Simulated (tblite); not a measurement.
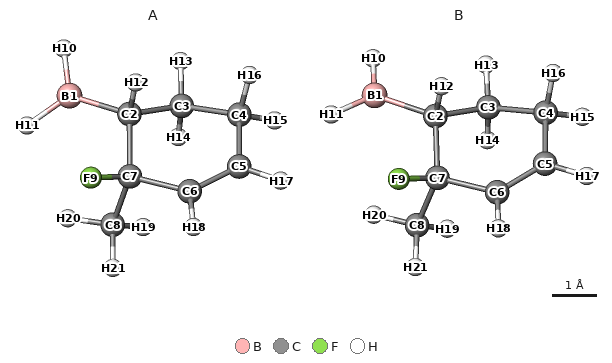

Two geometries of C7H12BF, drawn at one scale. One is the start of a relaxation, the other its converged end. The picture is a ball-and-stick view, seen at a tilt.

Level of theory: GFN2-xTB geometry optimisation, gas phase in tblite 0.8.0. 

Which one is relaxed?

Structure B is the relaxed one. Over 71 geometry steps the energy falls by 19.1 kJ/mol. The largest move after the best rigid fit is that of H11, 0.49 Å. By element the largest moves are H 0.49 Å, C 0.09 Å, B 0.09 Å, F 0.06 Å. Among the contacts that change: C4–C5 1.524 → 1.496 Å, C3–H14 1.117 → 1.091 Å, B1–H11 1.192 → 1.167 Å, C5–C6 1.345 → 1.322 Å. Bond angles that change, for instance: B1–C2–C3 111.9° → 116.7°, C7–C6–H18 118.7° → 114.9°, B1–C2–H12 105.2° → 101.6°. Groups turn about B1–C2 by about 25°. Cost: 0.83 s on 1 thread of Arm Neoverse N1, on a shared host.
